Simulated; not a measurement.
# Single-point calculation of RuS (part 1 of 3)

System: RuS (P6₃/mmc, 8 atoms in the cell).
Method: DFT PBE+U, scalar-relativistic, plane waves, PAW, Ueff = 7 eV on Ru atom 1 d; Ueff = 7 eV on Ru atom 2 d; Ueff = 7 eV on Ru atom 5 d; Ueff = 7 eV on Ru atom 6 d.

The structure was built on a prototype by a generator; it need not be a known phase. The run did not end well. It belongs to a series of runs on one base structure; here: random orbitals: harmonics, high filling. Figures and captions count atoms from 1; the log counts them from 0 in places.

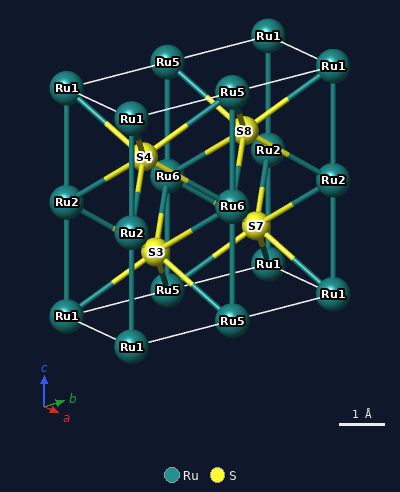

The structure as given in the input (ball-and-stick view of the cell of the calculation, seen slightly off an axis; atoms are numbered from 1 in the order of the input). An atom can appear more than once, as a periodic image.

Input file
```yaml
crystal:
  lattice:
    - [3.77662852, 0.0, 0.0]
    - [-3.77662852, 6.54131248, 0.0]
    - [0.0, 0.0, 5.26369557]
  atoms:
    - { symbol: Ru, position: [0.0, 0.0, 0.0], spin: 4.0 }
    - { symbol: Ru, position: [0.0, 0.0, 0.5], spin: 4.0 }
    - { symbol: S, position: [0.3333333333, 0.3333333333, 0.25] }
    - { symbol: S, position: [0.6666666667, 0.1666666667, 0.75] }
    - { symbol: Ru, position: [0.0, 0.5, 0.0], spin: -4.0 }
    - { symbol: Ru, position: [0.0, 0.5, 0.5], spin: -4.0 }
    - { symbol: S, position: [0.3333333333, 0.8333333333, 0.25] }
    - { symbol: S, position: [0.6666666667, 0.6666666667, 0.75] }
basis:
  ecutwfc: 420
  ecutrho_ratio: 4
kpoints:
  mp_grid: { grid: [6, 6, 4] }
hamiltonian:
  xc: pbe
  hubbard:
    sites:
      - { site: 0, l: d, u_eff: 7.0, starting_ns: [{ spin: up, occupation_matrix: s0up }, { spin: down, occupation_matrix: s0down }] }
      - { site: 1, l: d, u_eff: 7.0, starting_ns: [{ spin: up, occupation_matrix: s1up }, { spin: down, occupation_matrix: s1down }] }
      - { site: 4, l: d, u_eff: 7.0, starting_ns: [{ spin: up, occupation_matrix: s4up }, { spin: down, occupation_matrix: s4down }] }
      - { site: 5, l: d, u_eff: 7.0, starting_ns: [{ spin: up, occupation_matrix: s5up }, { spin: down, occupation_matrix: s5down }] }
    occupation_matrices:
      s0up:
        matrix:
          - [0.97, 0.0, 0.0, 0.0, 0.0]
          - [0.0, 0.97, 0.0, 0.0, 0.0]
          - [0.0, 0.0, 0.97, 0.0, 0.0]
          - [0.0, 0.0, 0.0, 0.97, 0.0]
          - [0.0, 0.0, 0.0, 0.0, 0.97]
      s0down:
        matrix:
          - [0.02, 0.0, 0.0, 0.0, 0.0]
          - [0.0, 0.97, 0.0, 0.0, 0.0]
          - [0.0, 0.0, 0.02, 0.0, 0.0]
          - [0.0, 0.0, 0.0, 0.02, 0.0]
          - [0.0, 0.0, 0.0, 0.0, 0.02]
      s1up:
        matrix:
          - [0.97, 0.0, 0.0, 0.0, 0.0]
          - [0.0, 0.97, 0.0, 0.0, 0.0]
          - [0.0, 0.0, 0.97, 0.0, 0.0]
          - [0.0, 0.0, 0.0, 0.97, 0.0]
          - [0.0, 0.0, 0.0, 0.0, 0.97]
      s1down:
        matrix:
          - [0.97, 0.0, 0.0, 0.0, 0.0]
          - [0.0, 0.02, 0.0, 0.0, 0.0]
          - [0.0, 0.0, 0.02, 0.0, 0.0]
          - [0.0, 0.0, 0.0, 0.02, 0.0]
          - [0.0, 0.0, 0.0, 0.0, 0.02]
      s4up:
        matrix:
          - [0.02, 0.0, 0.0, 0.0, 0.0]
          - [0.0, 0.02, 0.0, 0.0, 0.0]
          - [0.0, 0.0, 0.97, 0.0, 0.0]
          - [0.0, 0.0, 0.0, 0.02, 0.0]
          - [0.0, 0.0, 0.0, 0.0, 0.02]
      s4down:
        matrix:
          - [0.97, 0.0, 0.0, 0.0, 0.0]
          - [0.0, 0.97, 0.0, 0.0, 0.0]
          - [0.0, 0.0, 0.97, 0.0, 0.0]
          - [0.0, 0.0, 0.0, 0.97, 0.0]
          - [0.0, 0.0, 0.0, 0.0, 0.97]
      s5up:
        matrix:
          - [0.02, 0.0, 0.0, 0.0, 0.0]
          - [0.0, 0.02, 0.0, 0.0, 0.0]
          - [0.0, 0.0, 0.02, 0.0, 0.0]
          - [0.0, 0.0, 0.0, 0.02, 0.0]
          - [0.0, 0.0, 0.0, 0.0, 0.97]
      s5down:
        matrix:
          - [0.97, 0.0, 0.0, 0.0, 0.0]
          - [0.0, 0.97, 0.0, 0.0, 0.0]
          - [0.0, 0.0, 0.97, 0.0, 0.0]
          - [0.0, 0.0, 0.0, 0.97, 0.0]
          - [0.0, 0.0, 0.0, 0.0, 0.97]
    ns_hold: { iters: 12 }
scf:
  occupations: { method: gaussian, width: 0.05 }
  lower_state_search: "off"
  max_iter: 150
output:
  forces: true
  stress: true
  eigenvalues: true
  populations: true
  hubbard:
    sites:
      - { site: 0, l: d }
      - { site: 1, l: d }
      - { site: 4, l: d }
      - { site: 5, l: d }
magnetization:
  spin_polarized: true
```

Hardware: 4 threads of Intel Xeon (Granite Rapids), 16 GiB of memory available, shared host.

Run as:
```bash
dft run input.yaml --threads 4 --pin off --max-ram 6144MiB --backend cpu --events-out ev --progress --plain --runs-dir out
```

The program's output
```
Warning: crystal.symmetry: narrowed to the stabiliser of the occupation matrices — unitary ops 8 → 4, anti-unitary 8 → 0; lowered by the specified shells (site 0, l: d), (site 1, l: d), (site 4, l: d), (site 5, l: d); largest admitted image defect 1.3e-15, smallest excluded 9.5e-1 — at a splitting's scale: the group the occupation matrices' own texture admits
Ru: projections on atomic orbitals take those of the free atom [Ar 3d10] 4s2 4p6 4d7 5s1, of charge +0.00 (hamiltonian.pseudopotentials.projection_atoms); the dataset's partial waves leave at most 8.1e-6 of an orbital's norm unspanned inside its sphere
S: projections on atomic orbitals take those of the free atom [Ne] 3s2 3p4, of charge +0.00 (hamiltonian.pseudopotentials.projection_atoms); the dataset's partial waves leave at most 1.6e-7 of an orbital's norm unspanned inside its sphere
Engine: dft, x86_64-unknown-linux-gnu
Pseudopotentials: kind: paw
Pseudopotential: Ru, paw, valence charge 16, recommended cutoff 420 eV (normal), Ru.paw
Pseudopotential: S, paw, valence charge 6, recommended cutoff 420 eV (normal), S.paw
Functional definition: PBE
  parameter kappa = 0.804
  parameter beta = 0.06672455060314922
  exchange = pbe_x(kappa = kappa, mu = beta*pi^2/3)
  correlation = pbe_c(beta = beta)
Crystal: 8 atoms, lattice volume = 130.035 Å³
Basis set: ecut = 420 eV, 2553 PW (Γ), exchange–correlation on 54×108×72 points (8 copies of the dense FFT grid, shifted against one another)
Bands: 63, of which v1, the nominal top of the filled ones, is band 44 counted from 1 (43 counted from 0)
Symmetry: 4 space group operations
k-points: 56 of 144
Non-local potential: Ru, projectors of the file, l = 0: 3, l = 1: 2, l = 2: 2, l = 3: 1
Non-local potential: S, projectors of the file, l = 0: 2, l = 1: 2, l = 2: 2
PAW form: soft (Blöchl's): semilocal exchange-correlation on the pseudo side does not see the compensation charge
PAW one-centre angular grid: Ru, 590 points (default); XC on 64 Gauss nodes
PAW one-centre angular grid: S, 110 points (default); XC on 64 Gauss nodes
Initial density: superposition of atomic densities (chi_scale 0.1, normalization cell)
Starting moments: Σ|m| = 16 μB on 4 of 8 sites
Initial wavefunctions: pseudopotential atomic-orbital guess
Functional: x = pbe(κ = 0.804, μ = 0.2195149727645171), c = pbe(β = 0.06672455060314922)
```

Run time: the run behind this (8 atoms in its input) was stopped at its time limit after 2.7 min of wall time on 4 threads of Intel Xeon 6975P-C (Granite Rapids). The machine was shared, and the program was a development build.
